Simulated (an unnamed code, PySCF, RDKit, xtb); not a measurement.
# Solving CH4GeNZn+, step by step, part 3 of 3

Given the formula CH4GeNZn+ (charge +1) and nothing else, which arrangement of the atoms is the most stable in the gas at 298.15 K, and what are its properties?

xtb, the unnamed code and PySCF; isolated molecules.

## 14. Density, orbitals and dipole (PBE0/def2-TZVPD)

The input, input.yaml:

```yaml
crystal:
  periodic: [false, false, false]
  atoms:
    - {symbol: C, position_ang: [-1.092502, -0.339275, 0.733436]}
    - {symbol: Ge, position_ang: [-2.604947, 0.703282, -1.578759]}
    - {symbol: "N", position_ang: [-1.246448, 0.172519, -0.641545]}
    - {symbol: Zn, position_ang: [0.502661, 0.218656, -1.489699]}
    - {symbol: H, position_ang: [-0.425521, 0.311709, 1.320319]}
    - {symbol: H, position_ang: [-2.056995, -0.384625, 1.257516]}
    - {symbol: H, position_ang: [-0.669584, -1.356217, 0.726701]}
    - {symbol: H, position_ang: [1.883308, 0.239078, -2.113652]}
basis:
  gaussian:
    orbitals: def2-TZVPD
hamiltonian:
  xc: pbe0
total_charge: 1
output: {forces: true, orbitals: {seedname: orbitals}}
```

Command:

```
$ dft run input.yaml --threads 2 --pin off --max-ram 4350MiB --events-out events.jsonl --progress --plain --runs-dir runs
```

The program printed, shortened:

```text
Warning: RAYON_NUM_THREADS=2 ignored (pool sized by the plan → 2); use --threads N
Functional definition: PBE0
  name "PBE0"
[...]
1520 factors; their error is unknown
[...]
mean field -107506.98213038 eV, -3950.8087224416 hartree, gradient 6.9e-5 eV, S^2 0.000000; 0 other end points of the search recorded, 0 dependent functions left out
[...]
reference -107506.98216309 eV, -3950.8087236438 hartree; 39, 39 occupied and 176, 176 virtual orbitals, 1520 factors
[...]
Atom 3 at     0.502661     0.218656    -1.489699 Å, force    -0.021294     0.002132     0.004405 eV/Å
Atom 4 at    -0.425521     0.311709     1.320319 Å, force    -0.164177    -0.167436    -0.169782 eV/Å
Atom 5 at    -2.056995    -0.384625     1.257516 Å, force     0.235629     0.020035    -0.153427 eV/Å
Atom 6 at    -0.669584    -1.356217     0.726701 Å, force    -0.099996     0.271259    -0.013099 eV/Å
Atom 7 at     1.883308     0.239078    -2.113652 Å, force    -0.061204    -0.000912     0.027273 eV/Å
Dipole moment:    -0.453422    -0.003386     0.194840 e Å
```

It took 5.1 s on 2 threads of Intel Xeon 6975P-C (Granite Rapids), shared host; peak memory 0.72 GiB.

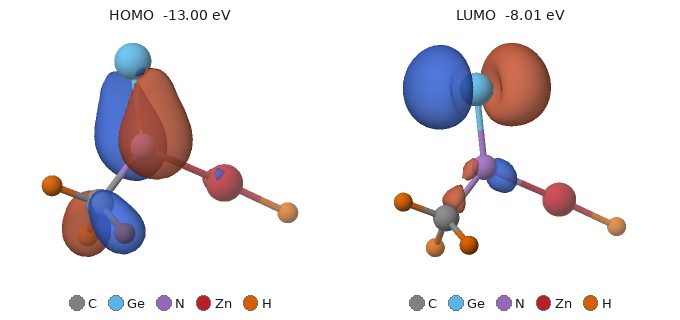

Frontier orbitals of this run, surfaces at ±0.2 Å^-3/2.

## 15. Frequencies after a tight-binding relaxation (GFN2-xTB)

The input, start.xyz:

```xyz
8
c993a
C     -1.092502    -0.339275     0.733436
Ge    -2.604947     0.703282    -1.578759
N     -1.246448     0.172519    -0.641545
Zn     0.502661     0.218656    -1.489699
H     -0.425521     0.311709     1.320319
H     -2.056995    -0.384625     1.257516
H     -0.669584    -1.356217     0.726701
H      1.883308     0.239078    -2.113652
```

Command:

```
$ xtb start.xyz --gfn 2 --ohess tight --chrg 1
```

The program printed, shortened:

```text
[...]
         ::                     SUMMARY                     ::
         :::::::::::::::::::::::::::::::::::::::::::::::::::::
         :: total energy              -9.167546300978 Eh    ::
         :: gradient norm              0.000227463038 Eh/a0 ::
         :: HOMO-LUMO gap              3.230558992241 eV    ::
         ::.................................................::
         :: SCC energy                -9.249853620942 Eh    ::
         :: -> isotropic ES            0.119597440355 Eh    ::
         :: -> anisotropic ES         -0.004854373806 Eh    ::
         :: -> anisotropic XC          0.005213428371 Eh    ::
         :: -> dispersion             -0.004406931434 Eh    ::
         :: repulsion energy           0.082307319964 Eh    ::
         :: add. restraining           0.000000000000 Eh    ::
         :: total charge               1.000000000000 e     ::
         :::::::::::::::::::::::::::::::::::::::::::::::::::::
[...]
          | TOTAL ENERGY               -9.167546300982 Eh   |
          | TOTAL ENTHALPY             -9.113731609269 Eh   |
          | TOTAL FREE ENERGY          -9.155183148180 Eh   |
          | GRADIENT NORM               0.000227263717 Eh/α |
[...]
```

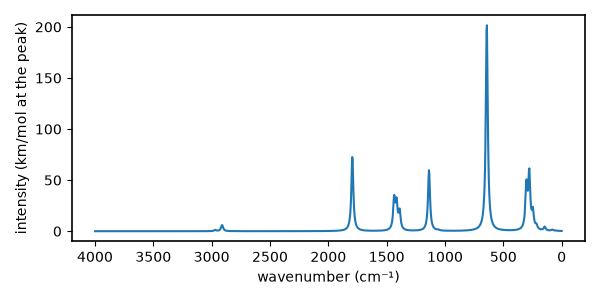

Harmonic infrared spectrum, unscaled, lines broadened by 10 cm⁻¹.

## 16. Electronic excitations (TD-B3LYP/def2-SVPD)

An in-house driver calls PySCF's response routines at TD-B3LYP/def2-SVPD; it has no typed input.

The program printed:

```text
coarse grid: 35048 points
cycle   1  E = -3950.8113724927  dE = -5.357e-01  |g| = 8.135e-01  |ddm| = 3.884e+00
cycle   2  E = -3950.3032343980  dE =  5.081e-01  |g| = 1.689e+00  |ddm| = 2.665e+00
cycle   3  E = -3950.8757665770  dE = -5.725e-01  |g| = 4.679e-01  |ddm| = 1.785e+00
cycle   4  E = -3950.9254635410  dE = -4.970e-02  |g| = 5.119e-02  |ddm| = 5.231e-01
cycle   5  E = -3950.9257650341  dE = -3.015e-04  |g| = 2.592e-02  |ddm| = 9.740e-02
cycle   6  E = -3950.9258693739  dE = -1.043e-04  |g| = 6.030e-03  |ddm| = 2.508e-02
cycle   7  E = -3950.9258774729  dE = -8.099e-06  |g| = 1.220e-03  |ddm| = 1.086e-02
final grid: 69768 points
cycle   8  E = -3950.9258751350  dE =  6.995e-07  |g| = 2.179e-03  |ddm| = 3.837e-03
cycle   9  E = -3950.9258697821  dE =  5.353e-06  |g| = 5.226e-03  |ddm| = 6.141e-03
cycle  10  E = -3950.9258761026  dE = -6.320e-06  |g| = 6.363e-04  |ddm| = 4.570e-03
cycle  11  E = -3950.9258761791  dE = -7.655e-08  |g| = 8.083e-05  |ddm| = 7.760e-04
cycle  12  E = -3950.9258761800  dE = -8.513e-10  |g| = 1.249e-05  |ddm| = 8.987e-05
converged SCF energy = -3950.9258761800

Static polarisability (au): isotropic 65.536, principal 48.314 66.208 82.087

Singlet excitations
state   eV       nm        f      main configurations
  1   3.2735    378.8   0.00002   H->L 1.00
  2   3.8559    321.5   0.00167   H-1->L 0.92
  3   4.7078    263.4   0.01061   H-1->L+1 0.95
  4   4.7547    260.8   0.02446   H-2->L 0.89
  5   5.2389    236.7   0.11672   H->L+1 0.73, H-3->L 0.09, H-2->L 0.09
  6   5.6810    218.2   0.00540   H-2->L+1 0.95
  7   6.3236    196.1   0.08598   H-3->L 0.86, H->L+1 0.08
  8   6.4217    193.1   0.00943   H->L+2 0.99

Triplet excitations (Tamm-Dancoff, eV): 3.0249 3.2102 3.4373
```

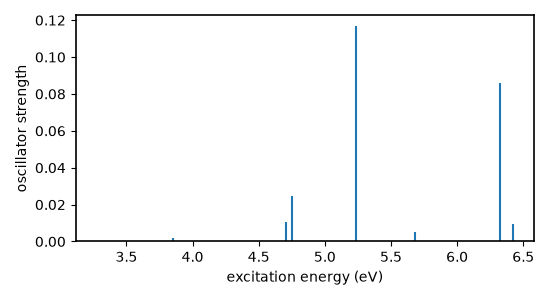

Vertical excitations as sticks.

The roots found:

```tsv
excited state	energy (eV)	strength
1	3.273	0.0000
2	3.856	0.0017
3	4.708	0.0106
4	4.755	0.0245
5	5.239	0.1167
6	5.681	0.0054
7	6.324	0.0860
8	6.422	0.0094
```

## 17. NMR shieldings (GIAO PBE0/pcSseg-1)

An in-house driver calls PySCF's response routines at GIAO PBE0/pcSseg-1; it has no typed input.

The program printed:

```text
coarse grid: 35048 points
cycle   1  E = -3950.1972302821  dE = -6.334e-01  |g| = 1.327e+00  |ddm| = 2.803e+00
cycle   2  E = -3949.7727119606  dE =  4.245e-01  |g| = 2.242e+00  |ddm| = 1.814e+00
cycle   3  E = -3950.3041227345  dE = -5.314e-01  |g| = 4.383e-01  |ddm| = 1.235e+00
cycle   4  E = -3950.3414305956  dE = -3.731e-02  |g| = 1.963e-01  |ddm| = 4.045e-01
cycle   5  E = -3950.3478985875  dE = -6.468e-03  |g| = 5.564e-02  |ddm| = 1.164e-01
cycle   6  E = -3950.3481541401  dE = -2.556e-04  |g| = 9.868e-03  |ddm| = 3.179e-02
cycle   7  E = -3950.3481648484  dE = -1.071e-05  |g| = 2.492e-03  |ddm| = 8.938e-03
cycle   8  E = -3950.3481659500  dE = -1.102e-06  |g| = 7.023e-04  |ddm| = 2.215e-03
final grid: 69768 points
cycle   9  E = -3950.3481775472  dE =  6.101e-08  |g| = 1.198e-03  |ddm| = 1.064e-03
cycle  10  E = -3950.3481772997  dE =  2.475e-07  |g| = 2.202e-03  |ddm| = 1.285e-03
cycle  11  E = -3950.3481776998  dE = -4.001e-07  |g| = 1.955e-04  |ddm| = 7.282e-04
cycle  12  E = -3950.3481777071  dE = -7.361e-09  |g| = 2.600e-05  |ddm| = 1.129e-04
cycle  13  E = -3950.3481777073  dE = -1.482e-10  |g| = 1.001e-05  |ddm| = 2.155e-05
converged SCF energy = -3950.3481777073

GIAO shielding tensors (ppm)
atom      isotropic    diamagn.    paramagn.     s11        s22        s33       span
  0 C      149.687     243.134     -93.446    121.743    142.257    185.062     63.319
  1 Ge     907.804    2754.157   -1846.353    127.687    306.585   2289.139   2161.452
  2 N       12.126     330.116    -317.991   -277.740      0.660    313.457    591.197
  3 Zn    1765.948    2520.594    -754.647   1408.597   1421.329   2467.917   1059.320
  4 H       27.900      28.094      -0.194     22.886     25.554     35.261     12.375
  5 H       26.898      27.074      -0.176     22.653     25.849     32.191      9.538
  6 H       27.898      27.741       0.157     22.884     25.553     35.257     12.373
  7 H       25.982      26.101      -0.119     18.945     18.954     40.046     21.101
```

Isotropic shieldings (absolute, not shifts):

```tsv
atoms	shielding (ppm)
C1	149.7
Ge2	907.8
N3	12.1
Zn4	1765.9
H5	27.90
H6	26.90
H7	27.90
H8	25.98
```

## 18. One electron fewer at the same geometry (PBE0/def2-TZVPD)

input.yaml, as its differences from that of step 14:

```diff
@@ -5,3 +5,3 @@
     - {symbol: Ge, position_ang: [-2.604947, 0.703282, -1.578759]}
-    - {symbol: "N", position_ang: [-1.246448, 0.172519, -0.641545]}
+    - {symbol: N, position_ang: [-1.246448, 0.172519, -0.641545]}
     - {symbol: Zn, position_ang: [0.502661, 0.218656, -1.489699]}
@@ -14,5 +14,7 @@
     orbitals: def2-TZVPD
+total_charge: 2
+magnetization:
+  spin_polarized: true
+  initial_magnetization: 1
 hamiltonian:
   xc: pbe0
-total_charge: 1
-output: {forces: true, orbitals: {seedname: orbitals}}
```

Command:

```
$ dft run input.yaml --threads 2 --pin off --max-ram 4350MiB --events-out events.jsonl --progress --plain --runs-dir runs
```

The program printed, shortened:

```text
Warning: RAYON_NUM_THREADS=2 ignored (pool sized by the plan → 2); use --threads N
[... 2 set-up lines as earlier in the session ...]
[...]
1520 factors; their error is unknown
[...]
mean field -107492.05963060 eV, -3950.2603306895 hartree, gradient 1.5e-5 eV, S^2 0.762006; 5 other end points of the search recorded, 0 dependent functions left out
reference -107492.05966527 eV, -3950.2603319636 hartree; 39, 38 occupied and 176, 177 virtual orbitals, 1520 factors
Total energy: -107492.05966527 eV, -3950.2603319636 hartree
```

It took 32 s on 2 threads of Intel Xeon 6975P-C (Granite Rapids), shared host; peak memory 1.4 GiB.

Difference from the parent: 14.92 eV.

## 19. One electron more at the same geometry (PBE0/def2-TZVPD)

The input, input.yaml:

```yaml
crystal:
  periodic: [false, false, false]
  atoms:
    - symbol: C
      position_ang: [-1.092502, -0.339275, 0.733436]
    - symbol: Ge
      position_ang: [-2.604947, 0.703282, -1.578759]
    - symbol: "N"
      position_ang: [-1.246448, 0.172519, -0.641545]
    - symbol: Zn
      position_ang: [0.502661, 0.218656, -1.489699]
    - symbol: H
      position_ang: [-0.425521, 0.311709, 1.320319]
    - symbol: H
      position_ang: [-2.056995, -0.384625, 1.257516]
    - symbol: H
      position_ang: [-0.669584, -1.356217, 0.726701]
    - symbol: H
      position_ang: [1.883308, 0.239078, -2.113652]
basis:
  gaussian: {orbitals: def2-TZVPD}
magnetization: {spin_polarized: true, initial_magnetization: 1}
hamiltonian: {xc: {name: PBE0}}
scf: {lower_state_search: "off"}
```

Command:

```
$ dft run input.yaml --threads 2 --pin off --max-ram 4350MiB --events-out events.jsonl --progress --plain --runs-dir runs
```

The program printed, shortened:

```text
Warning: RAYON_NUM_THREADS=2 ignored (pool sized by the plan → 2); use --threads N
[... 2 set-up lines as earlier in the session ...]
[...]
1520 factors; their error is unknown
[...]
mean field -107513.12336223 eV, -3951.0344085497 hartree, gradient 7.3e-6 eV, S^2 0.755971; 0 other end points of the search recorded, 0 dependent functions left out
reference -107513.12341998 eV, -3951.0344106718 hartree; 40, 39 occupied and 175, 176 virtual orbitals, 1520 factors
Total energy: -107513.12341998 eV, -3951.0344106718 hartree
Checks for a lower state left out: stability, starts, cluster_reference, orbital_swaps, neighbouring_geometries, increment
```

Wall time 5.4 s (2 threads of Intel Xeon 6975P-C (Granite Rapids), shared host); peak memory 0.82 GiB.

Parent less the species with the added electron: 6.14 eV.

## 20. The triplet at the same geometry (PBE0/def2-TZVPD)

The input, input.yaml:

```yaml
basis:
  gaussian: {orbitals: def2-TZVPD}
crystal:
  periodic: [false, false, false]
  atoms:
    - {symbol: C, position_ang: [-1.092502, -0.339275, 0.733436]}
    - {symbol: Ge, position_ang: [-2.604947, 0.703282, -1.578759]}
    - {symbol: N, position_ang: [-1.246448, 0.172519, -0.641545]}
    - {symbol: Zn, position_ang: [0.502661, 0.218656, -1.489699]}
    - {symbol: H, position_ang: [-0.425521, 0.311709, 1.320319]}
    - {symbol: H, position_ang: [-2.056995, -0.384625, 1.257516]}
    - {symbol: H, position_ang: [-0.669584, -1.356217, 0.726701]}
    - {symbol: H, position_ang: [1.883308, 0.239078, -2.113652]}
total_charge: 1
magnetization: {spin_polarized: true, initial_magnetization: 2}
hamiltonian: {xc: {name: PBE0}}
```

Command:

```
$ dft run input.yaml --threads 2 --pin off --max-ram 4350MiB --events-out events.jsonl --progress --plain --runs-dir runs
```

The program printed, shortened:

```text
Warning: RAYON_NUM_THREADS=2 ignored (pool sized by the plan → 2); use --threads N
[... 2 set-up lines as earlier in the session ...]
[...]
1520 factors; their error is unknown
[...]
mean field -107503.98358479 eV, -3950.6985279238 hartree, gradient 6.8e-6 eV, S^2 2.010146; 4 other end points of the search recorded, 0 dependent functions left out
reference -107503.98362424 eV, -3950.6985293735 hartree; 40, 38 occupied and 175, 177 virtual orbitals, 1520 factors
Total energy: -107503.98362424 eV, -3950.6985293735 hartree
```

Run time: 28 s. Hardware: 2 threads of Intel Xeon 6975P-C (Granite Rapids), shared host; peak memory 1.4 GiB.

It lies 3.00 eV above the singlet.

## 21. Summary of results

The summary covers parts 1 to 3.

| quantity | value |
| --- | --- |
| lowest structure found | [CH3][N]([ZnH])[Ge] ‡, singlet, Cs |
| next finalist | [CH2][NH][GeH][Zn] ‡, singlet, 1.5 kcal/mol higher in G |
| share at equilibrium, among the finalists | 88.1 % |
| funnel | 126 starts, 92 minima at GFN2-xTB, 19 screening runs, 3 rescued, 6 relaxed, 4 ranked |
| harmonic wavenumbers, lowest and highest (PBE0-D3(BJ)/def2-SVP) | 94 and 3175 cm⁻¹ |
| rotational constants, same geometry | 0.1819, 0.04767, 0.03805 cm⁻¹ |
| HOMO energy (PBE0/def2-TZVPD) | -13.00 eV |
| LUMO energy (PBE0/def2-TZVPD) | -8.01 eV |
| HOMO–LUMO gap (PBE0/def2-TZVPD) | 5.00 eV |
| lowest excitation (TD-B3LYP/def2-SVPD) | 3.27 eV (f = 0.000) |
| strongest of the states computed, same level | 5.24 eV (f = 0.117) |
| lowest triplet excitation, same level, Tamm-Dancoff | 3.02 eV |
| vertical ionisation energy | 14.92 eV |
| vertical recombination energy (electron added) | 6.14 eV |
| vertical triplet less singlet | +3.00 eV |

What this shows: The lowest structure found is `[CH3][N]([ZnH])[Ge]` ‡. The margin, 1.5 kcal/mol, is modest. GFN2-xTB, r2SCAN-D4/def2-SVP and MP2/def2-SVP already put its bonding pattern lowest among the structures in one piece; HF/STO-3G favours the singlet [NH2][Ge][CH2][Zn] ‡ (c011a, not a finalist); PBE0-D3(BJ)/def2-SVP favours the singlet [CH2][NH][GeH][Zn] ‡; HF/def2-SVP favours the singlet [CH2][NH][GeH][Zn] ‡. 13 minima inside the window were never screened. The search is not exhaustive (a finite list of starts, one conformer a finalist), so a lower isomer can't be ruled out. Patterns outside the rules of the enumeration were met only by chance.

‡ marks the bonded skeleton alone, with all bonds drawn single: no Lewis structure was assigned that passes a check against the bond lengths.
